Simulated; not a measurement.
# Random fluorite-type alloy of CaF2 and CdF2 (96 atoms): cost and accuracy of settings, part 2 of 2

One fixed geometry of random fluorite-type alloy of CaF2 and CdF2 (96 atoms) is solved on a ladder of settings. A setting counts as converged where the r.m.s. difference of forces stays under 1 % of the r.m.s. force.

Kohn-Sham DFT, PBE, PAW (set soft_2), plane waves.

The cell: 24 Ca, 64 F and 8 Cd. The host structure and its lattice constant were typed by rule, without a check against the phase diagram. Only the Γ point is sampled in the main run, in a cell whose shortest periodic width is 11 Å.

So far. Step 3 (Cutoff 600 eV): Forces differ from the reference by 0.45 meV/Å r.m.s., 0.057 % of their size, well within a tolerance of 1 %; the energy by -3.6 meV/atom. It took 53 s and 8 cycles; the reference's time can't be set against it, since the two runs asked for unlike analyses. Step 4 (Dispersion D3(BJ)+ATM): Forces differ from the reference by 1.8 meV/Å r.m.s., 0.23 % of their size; the pressure by -1.7 GPa.

## Step 5: Functional revPBE

This functional strengthens the gradient correction of exchange, which tends to weaken binding against PBE.

This step: Kohn-Sham DFT, revPBE, PAW (set soft_2), plane waves.

File input.yaml:

```yaml
crystal:
  lattice:
    - [10.8894, 0.0, 0.0]
    - [0.0, 10.8894, 0.0]
    - [0.0, 0.0, 10.8894]
  atoms:
    [... the 96 atom lines of step 2 ...]
kpoints:
  mp_grid: { grid: [1, 1, 1] }
hamiltonian:
  xc: revpbe
scf:
  occupations: { method: fixed }
output:
  forces: true
  stress: true
  populations: true
  dos:
    method: { smearing: { sigma: 0.15 } }
    de: 0.1
    projected: { site_lists: { Ca: [Ca], Cd: [Cd], F: [F] } }
  eigenvalues: true
```

Run with:

```sh
$ dft run input.yaml --threads 4 --pin off --max-ram 8192MiB --backend cpu --events-out ev --progress --plain --runs-dir out
```

Numbers of over 12 decimals in the logs are rounded to 6 here.

The program printed:

```text
[...]
Crystal: 96 atoms, lattice volume = 1291.255 Å³
Basis set: ecut = 420 eV, 25341 PW (Γ), exchange–correlation on 150×150×150 points (8 copies of the dense FFT grid, shifted against one another)
Bands: 520, of which v1, the nominal top of the filled ones, is band 424 counted from 1 (423 counted from 0)
Symmetry: 1 space group operations
[...]
k-points: 1
[...]
SCF iter   1: F=—  HF=-161737.850179 eV  |F-HF|=—  |Δ(HF+E_count)|=         —  Δρ=5.09e-3  dr2=2.91e-1  ethr=1.77e-3  ⟨swp⟩=5.0  Hψ=1654  notcnv=0  defer=94
[...]
SCF iter   8: F=—  HF=-161737.799065 eV  |F-HF|=—  |Δ(HF+E_count)|=   8.28e-6  Δρ=4.03e-6  dr2=1.69e-7  ethr=2.55e-10  ⟨swp⟩=2.0  Hψ=799  notcnv=0  defer=94
SCF iter   9: F=-161737.799065 eV  HF=-161737.799065 eV  |F-HF|=2.42e-9  |Δ(HF+E_count)|=   7.76e-7  Δρ=2.89e-6  dr2=6.31e-8  ethr=1.18e-11  ⟨swp⟩=16.0  Hψ=3258  notcnv=0
SCF 1 converged in 9 iterations: F = -161737.799065 eV  dr2 = 6.31e-8
[...]
SCF converged after 9 iterations
Free energy (F): -161737.799065 eV
[...]
Internal energy: -161737.799065 eV  (E = F + TS)
E sigma→0 (E₀):  -161737.799065 eV
Fermi energy:    4.905139 eV
[...]
Σ components = -161737.799065   (vs F -161737.799065, Δ=0.00e0)
--- Forces (eV/Å), atoms counted from 1 ---
  atom   1  Ca     0.10028002    -0.15571816     0.41955463
  atom   2  F     -0.05282814     0.59829054     0.22936134
  atom   3  F      0.55144425    -0.01958049     0.52337304
  atom   4  Ca     0.89123991     0.86716900     0.50259086
[...]
atom  96  F     -0.42559358     0.25965943    -0.02332312
  max |Σ_I F_I| component: 1.23e-4 eV/Å
--- Stress (GPa, compression-positive) ---
        9.063875       0.358417      -0.223180
        0.358417       9.009905      -0.737474
       -0.223180      -0.737474       8.787577
  P = ⅓ Tr σ = 8.9538 GPa (89.538 kbar)
--- Band table (eV) ---
[...]
--- Löwdin populations: 96 sites ---
  site symbol       q [e]
     0     Ca      8.2555
     1      F      7.7741
     2      F      7.7740
[...]
95      F      7.7308
  spilling = 0.007053 (of n_electrons = 848.000000)
```

Elapsed: 34 s, on 4 threads of Arm Neoverse V1, shared host; peak memory 2 GiB; 2.1 min of CPU time.

Forces differ from the reference by 20 meV/Å r.m.s., 2.5 % of their size; the pressure by +3.3 GPa and the gap by +0.14 eV.

## Step 6: K-mesh 2×2×2

A denser mesh tests the sampling of the Brillouin zone.

This step: Kohn-Sham DFT, PBE, PAW (set soft_2), plane waves.

input.yaml, the sections that differ from step 5:

```yaml
kpoints:
  mp_grid: { grid: [2, 2, 2] }
hamiltonian:
  xc: pbe
output:
  forces: true
  stress: true
  populations: true
  dos:
    method: { smearing: { sigma: 0.08 } }
    de: 0.1
    projected: { site_lists: { Ca: [Ca], Cd: [Cd], F: [F] } }
  eigenvalues: true
# crystal, scf: as in step 5
```

The program printed:

```text
[...]
Crystal: 96 atoms, lattice volume = 1291.255 Å³
Basis set: ecut = 420 eV, 25341 PW (Γ), exchange–correlation on 150×150×150 points (8 copies of the dense FFT grid, shifted against one another)
Bands: 520, of which v1, the nominal top of the filled ones, is band 424 counted from 1 (423 counted from 0)
Symmetry: 1 space group operations
[...]
k-points: 8
[...]
SCF iter   1: F=—  HF=-161524.641522 eV  |F-HF|=—  |Δ(HF+E_count)|=         —  Δρ=1.11e-3  dr2=1.51e-2  ethr=1.77e-3  ⟨swp⟩=5.0  Hψ=13226  notcnv=0  defer=752
[...]
SCF iter   7: F=—  HF=-161524.646789 eV  |F-HF|=—  |Δ(HF+E_count)|=   6.69e-7  Δρ=5.05e-6  dr2=2.93e-7  ethr=4.62e-10  ⟨swp⟩=2.0  Hψ=6377  notcnv=0  defer=724
SCF iter   8: F=-161524.646789 eV  HF=-161524.646789 eV  |F-HF|=1.26e-8  |Δ(HF+E_count)|=   4.35e-7  Δρ=2.70e-6  dr2=6.50e-8  ethr=1.18e-11  ⟨swp⟩=15.8  Hψ=27091  notcnv=0
SCF 1 converged in 8 iterations: F = -161524.646789 eV  dr2 = 6.50e-8
[...]
SCF converged after 8 iterations
Free energy (F): -161524.646789 eV
[...]
Internal energy: -161524.646789 eV  (E = F + TS)
E sigma→0 (E₀):  -161524.646789 eV
Fermi energy:    4.735599 eV
[...]
Σ components = -161524.646789   (vs F -161524.646789, Δ=0.00e0)
--- Forces (eV/Å), atoms counted from 1 ---
  atom   1  Ca     0.11259077    -0.15995855     0.42044401
  atom   2  F     -0.05584069     0.57298046     0.22433330
  atom   3  F      0.53155259    -0.02668664     0.51977281
  atom   4  Ca     0.87300938     0.84554025     0.47128219
[...]
atom  96  F     -0.40763260     0.24963032     0.00050802
  max |Σ_I F_I| component: 1.26e-4 eV/Å
--- Stress (GPa, compression-positive) ---
        5.772364       0.351014      -0.219452
        0.351014       5.722841      -0.727675
       -0.219452      -0.727675       5.501231
  P = ⅓ Tr σ = 5.6655 GPa (56.655 kbar)
--- Band table (eV; the first three rows and the last of 8) ---
[...]
--- Löwdin populations: 96 sites ---
  site symbol       q [e]
     0     Ca      8.2623
     1      F      7.7675
     2      F      7.7669
[...]
95      F      7.7240
  spilling = 0.007272 (of n_electrons = 848.000000)
```

Elapsed: 5.6 min, on 4 threads; peak memory 5.9 GiB; 21 min of CPU time.

The program notes that it cut back its work space to fit the memory limit.

Forces differ from the reference by 1.7 meV/Å r.m.s., 0.22 % of their size, well within a tolerance of 1 %; the energy by -1.2 meV/atom and the pressure by -0.031 GPa. It took 5.6 min and 8 cycles; the reference's time can't be set against it, since the two runs asked for unlike analyses.

## Step 7: All settings compared

Differences are against the plane-wave reference (Kohn-Sham DFT, PBE, PAW (set soft_2), plane waves), whose r.m.s. force component is 0.789 eV/Å. Energies are set beside the reference only for runs with its functional, potentials and electron count. The program adds a Pulay correction for the finite basis to its stress, so pressure follows the cutoff otherwise than in a code without one. Times are for 4 threads of Arm Neoverse V1, shared host. The reference's time includes grids, which some other runs skip.

```
                  run  Δ force, r.m.s. (meV/Å)  share of r.m.s. force (%)  Δ energy (meV/atom)  Δ pressure (GPa)  Δ gap (eV)  cycles     time  host memory (GiB)
            reference                        -                          -                    -                 -           -       8     36 s                2.0
        cutoff 600 eV                    0.449                     0.0569                -3.59           -0.0057      2.0e-4       8     53 s                3.1
dispersion D3(BJ)+ATM                     1.83                      0.231                    -             -1.71           0       8     32 s                2.0
    functional revPBE                     20.1                       2.54                    -              3.26       0.137       9     34 s                2.0
         k-mesh 2×2×2                     1.73                      0.219                -1.23           -0.0311      0.0044       8  5.6 min                5.9
```

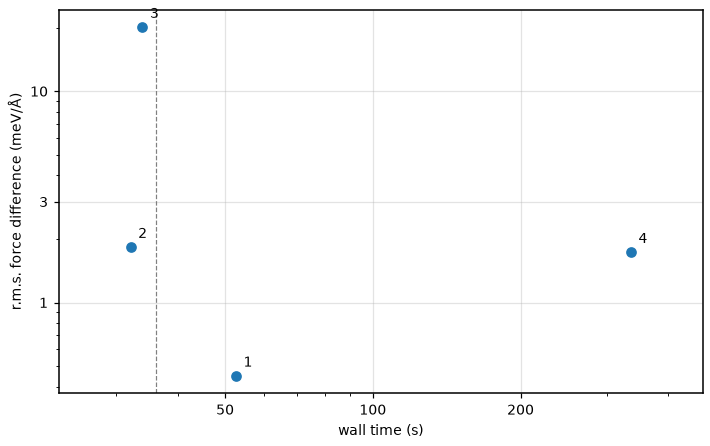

Force difference from the reference against wall time; the dashed line marks the reference's time. Points: 1 cutoff 600 eV; 2 dispersion D3(BJ)+ATM; 3 functional revPBE; 4 k-mesh 2×2×2.

## Step 8: What the reference run shows

With the settings judged, the reference run is read for its physics.

Length of the force by element:

```
element  coordination  atoms  mean length of the force (eV/Å)  spread  least  most
     Ca           all     24                             1.43   0.731  0.467  4.08
     Cd           all      8                             1.40   0.463  0.916  2.27
      F           all     64                             1.07   0.642  0.218  3.79
```

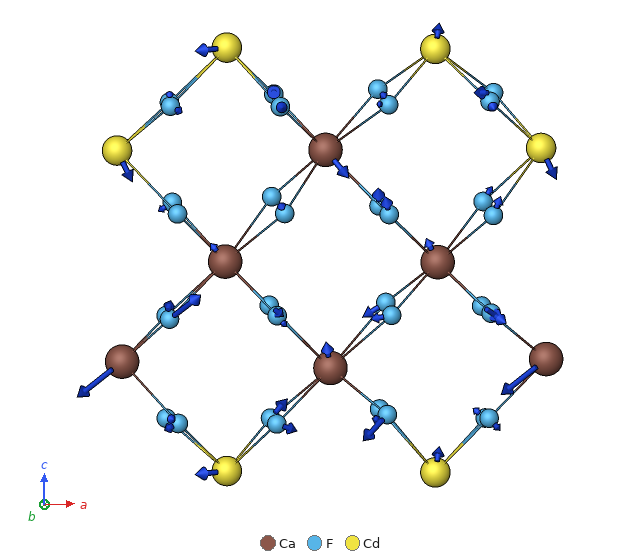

Forces as arrows; the longest in the cell is 4.08 eV/Å. Drawn is a slice 4 Å thick, seen along the normal of the ac plane.

Intrinsic-atomic-orbital charges by element:

```
element  coordination  atoms  mean charge (e)  spread   least    most
     Ca           all     24             1.74   0.002    1.74    1.74
     Cd           all      8             1.54  0.0068    1.53    1.55
      F           all     64           -0.845  0.0233  -0.876  -0.795
```

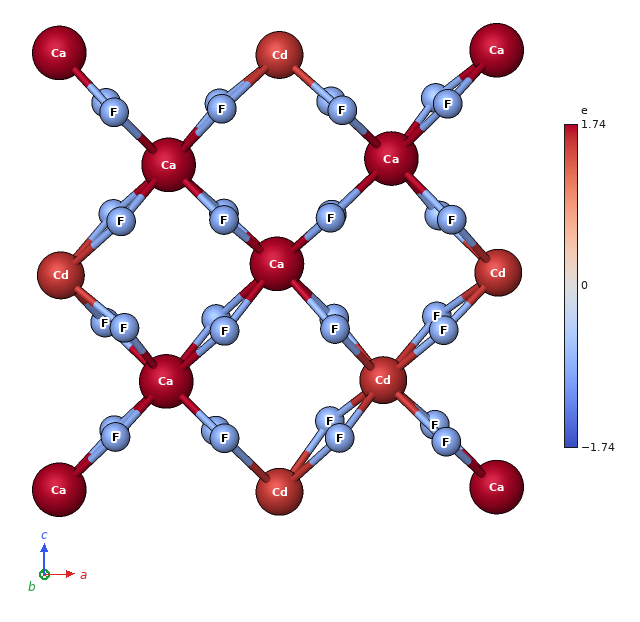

Atoms coloured by intrinsic-atomic-orbital charge. Drawn is a slice 4 Å thick, seen along the normal of the ac plane.

Charge against the make-up of the first shell:

```
Cd neighbours of F  atoms  mean charge (e)
                 0     20           -0.872
                 1     26           -0.847
                 2     16           -0.817
                 3      2           -0.796
```

Density of states as counts of states in windows of 1 eV (from the Fermi level), total and the larger projections:

```
from (eV)  to (eV)  total    F p  Cd d
      -14       -7    0.0    0.0   0.0
       -7       -6    0.1    0.0   0.1
       -6       -5   62.6    9.0  53.1
       -5       -4   20.4    4.5  15.2
       -4       -3   43.7   38.4   1.8
       -3       -2  125.9  117.1   3.2
       -2       -1  130.5  123.4   3.6
       -1        0   78.6   74.8   2.6
        0        1    2.2    2.1   0.1
        1        4    0.0    0.0   0.0
        4        5    2.0    0.2   0.0
```

The curve was stored every 0.10 eV, coarse against its broadening of 0.08 eV, so these counts are rough.

With fixed occupations the program's Fermi level is the highest filled level; weight inside the gap is the broadening of levels at its edges.

Between -26 and -14 eV lie 272 more states.

The stored curve holds about 736 of the 848 electrons; the rest, give or take the few that broadening carries across the Fermi level, lie in deeper levels below its range.

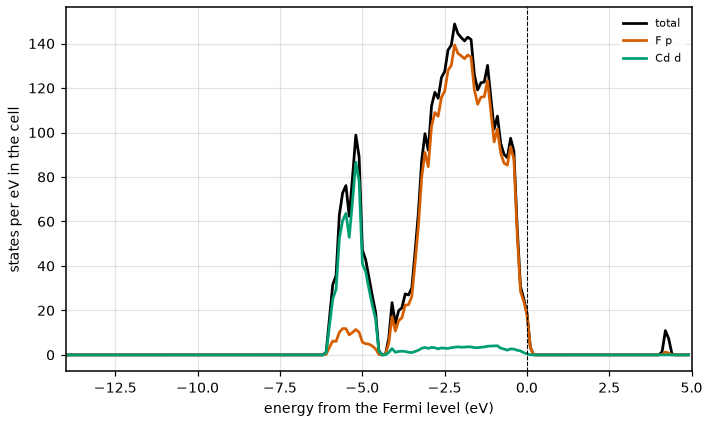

Total and projected density of states, with the broadening of the input.

The levels nearest the highest filled one (over half full), pooled over k-points and spins:

```
level less the highest filled one (eV)  occupation
                                -0.320           2
                                -0.297           2
                                -0.221           2
                                -0.160           2
                                -0.074           2
                                     0           2
                                  4.24           0
                                  5.11           0
                                  5.53           0
                                  5.77           0
                                  5.87           0
                                  6.14           0
```

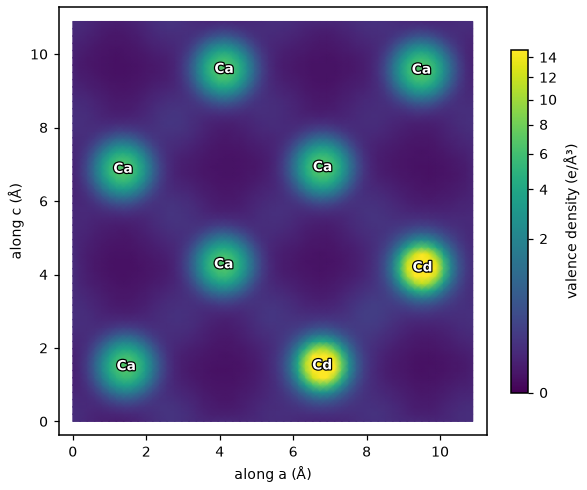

Valence density in the ac plane at fractional y = 0.003, with atoms of Ca and Cd within 0.2 Å of it. It is the smooth field of the valence electrons, not physical close to the nuclei. The map starts off the cell's origin, so that atoms lie inside it. The colour scale is stretched toward low values.

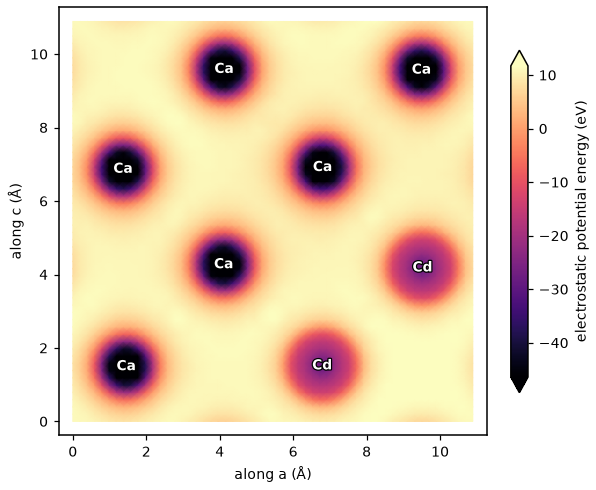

Electrostatic potential energy in the ac plane at fractional y = 0.003, with atoms of Ca and Cd within 0.2 Å of it. With pseudopotentials it is smooth inside the atoms' cores, unlike the true potential. The map starts off the cell's origin, so that atoms lie inside it.

Mean intrinsic-atomic-orbital charges: Ca +1.74, Cd +1.54, F -0.85 e. The charge on F changes by +0.027 e for each Cd neighbour that takes the place of another kind, on average.

## Step 9: Distances and neighbours

These statistics describe the geometry on which the runs were made.

Density 3.96 g/cm³, 13.45 Å³ an atom.

g(r), total and by pair (bins of 0.2 Å):

```
r (Å)  total   F-F  F-Ca  F-Cd  Ca-Ca  Ca-Cd  Cd-Cd
 1.90   0.03  0.00  0.09  0.00   0.00   0.00   0.00
 2.10   0.56  0.00  1.31  1.11   0.00   0.00   0.00
 2.30   2.78  0.09  5.97  6.73   0.00   0.00   0.00
 2.50   2.16  1.18  3.74  3.47   0.00   0.00   0.00
 2.70   1.79  3.59  0.48  0.29   0.00   0.00   0.00
 2.90   0.65  1.46  0.00  0.00   0.00   0.00   0.00
 3.10   0.09  0.19  0.00  0.00   0.00   0.00   0.00
 3.30   0.00  0.00  0.00  0.00   0.00   0.00   0.00
 3.50   0.13  0.28  0.00  0.00   0.14   0.00   0.00
 3.70   1.53  2.32  0.00  0.00   4.73   4.23   4.57
 3.90   2.09  2.88  0.00  0.00   6.82   7.96   7.41
 4.10   0.59  1.04  0.02  0.00   1.19   1.15   0.00
 4.30   0.76  0.03  1.87  1.17   0.00   0.00   0.00
 4.50   2.71  0.57  5.25  6.34   0.00   0.00   0.00
 4.70   1.64  1.54  2.21  1.94   0.00   0.00   0.00
 4.90   0.34  0.69  0.11  0.00   0.00   0.00   0.00
 5.10   0.06  0.11  0.00  0.00   0.13   0.10   0.00
 5.30   0.38  0.57  0.00  0.00   1.00   1.49   0.56
 5.50   0.55  0.78  0.02  0.00   1.59   2.22   0.53
 5.70   0.51  0.31  0.84  0.58   0.28   0.17   0.00
 5.90   1.99  1.29  3.08  3.51   0.00   0.00   0.00
 6.10   1.89  2.83  1.45  1.36   0.00   0.00   0.00
 6.30   0.54  1.13  0.09  0.03   0.13   0.00   0.00
 6.50   0.81  1.24  0.00  0.00   2.39   2.31   2.25
 6.70   1.65  2.33  0.07  0.04   5.13   5.33   5.74
 6.90   1.01  0.61  1.44  1.38   1.03   1.02   0.69
 7.10   1.30  0.05  2.77  3.25   0.00   0.00   0.00
 7.30   0.35  0.02  0.84  0.47   0.03   0.00   0.00
```

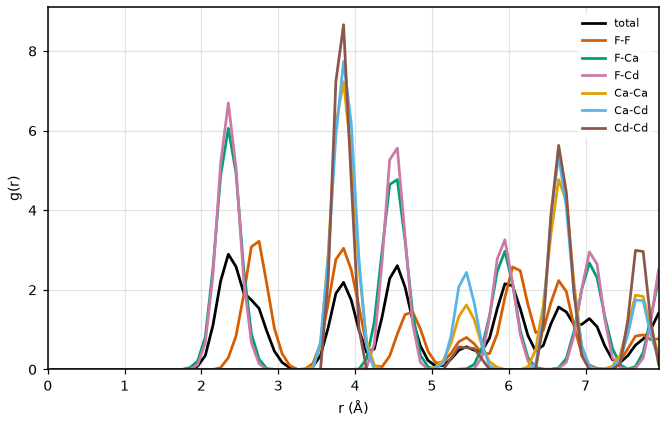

Pair distribution functions, lightly smoothed.

Bonds by pair of elements; cutoffs follow the first minimum of g(r), held within bounds set by covalent radii, and pairs that aren't listed don't count as bonded:

```
pair A-B  cutoff (Å)  bonds  mean length (Å)  spread (Å)  shortest (Å)  B about A  A about B
    F-Ca        3.08    192             2.36       0.132          1.93          3          8
    F-Cd        2.91     64             2.37       0.121          2.05          1          8
```

How many atoms have how many bonded neighbours:

```
element  mean   4   8
     Ca     8   0  24
     Cd     8   0   8
      F     4  64   0
```

Bond angles (no mean is given where the spread exceeds 20°):

```
  angle  count  mean (°)  spread (°)
 F-Ca-F    672         -           -
 F-Cd-F    224         -           -
Ca-F-Ca    214       109         4.5
Ca-F-Cd    148       109         4.3
Cd-F-Cd     22       110         5.2
```

First main peaks of g(r), for some of the pairs, lie near 2.72 Å (F-F), 2.34 Å (F-Ca), 2.36 Å (F-Cd), 3.84 Å (Ca-Ca), 3.87 Å (Ca-Cd) and 3.84 Å (Cd-Cd). With the cutoffs above, all Ca atoms have 8, all Cd atoms have 8 and all F atoms have 4 bonded neighbours.

Local excerpt of 13 atoms (numbers count through the whole input) about Ca28, which bears the longest force; x, y, z are measured from there.

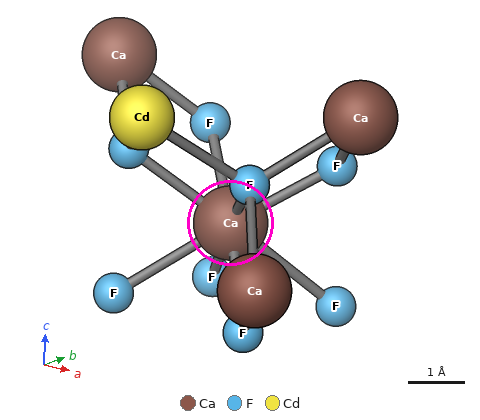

The atoms of the table, within 3.7 Å (arrows a, b, c point along x, y, z); some may hide others; the central atom is ringed.

```
atom      x      y      z  distance (Å)  bonds  intrinsic-atomic-orbital charge (e)     Fx     Fy  Fz (eV/Å)
Ca28   0.00   0.00   0.00          0.00      8                                 1.74  -2.74   1.82      -2.41
 F36   1.15  -1.02   1.17          1.93      4                                -0.86   2.00  -2.60       1.90
 F29   1.23   1.43   1.05          2.16      4                                -0.87   0.29   0.79       0.71
 F80  -1.49  -1.17   1.29          2.29      4                                -0.83   0.77  -0.95      -0.50
 F26   1.36  -1.25  -1.49          2.37      4                                -0.84  -0.64   0.54      -0.38
 F75  -1.57   1.31   1.26          2.40      4                                -0.87   1.36   1.43      -0.98
 F78  -1.55  -1.30  -1.40          2.46      4                                -0.81   0.49   0.07      -0.55
 F33   1.25   1.61  -1.60          2.59      4                                -0.85   0.28  -0.74       0.01
 F83  -1.46   1.49  -1.64          2.65      4                                -0.84  -0.54  -0.14       0.44
Ca31   2.56  -2.58  -0.16          3.63      8                                 1.74   0.54  -0.68       0.48
Ca46   2.66   0.15   2.54          3.68      8                                 1.74  -0.52  -0.10       0.65
Cd37  -0.07  -2.71   2.51          3.69      8                                 1.54  -0.06   0.85       0.53
Ca94  -2.78   0.10   2.50          3.74      8                                 1.74  -0.47  -0.16       0.98
```

The column of bonds counts only the pairs F-Ca within 3.08 Å, F-Cd within 2.91 Å; other neighbours, such as metal atoms beside each other in a compound, aren't counted, and periodic images can show an atom twice.

## Step 10: What came out

```json
{"free energy per atom": "-1682.5472 eV/atom", "density": "3.957 g/cm³", "pressure": "5.697 GPa", "r.m.s. force component": "0.7893 eV/Å", "gap (highest filled to lowest empty level)": "4.24 eV", "wall time of the 5 DFT runs": "8.2 min"}
```

Tightening the reference moves its forces by 0.057 % with a cutoff of 600 eV and 0.22 % with the k-mesh 2×2×2, within the tolerance. Among the changes of functional, dispersion, potentials or spin set against this reference, functional revPBE moves the forces most, by 20 meV/Å r.m.s. (2.5 %).

The highest filled and lowest empty levels differ by 4.24 eV (at Γ alone); a semilocal functional tends to put such gaps too low. With the cutoffs above, all Ca atoms have 8, all Cd atoms have 8 and all F atoms have 4 bonded neighbours.

**Limits.** The geometry was built by rule, was displaced at random and isn't relaxed at this level: its force components are 0.79 eV/Å r.m.s. The pressure of 5.7 GPa belongs to a cell and atoms that aren't relaxed at this level.

[Logs are printed without paths, hosts, clocks, repeated set-up lines and the standing remarks that a program may print on its own settings, such as how far it seeks lower states.]

[Hosts, paths, dates, database ids (printed as entryN), source tags and the programs' standing remarks are cut or masked in the printed files.]
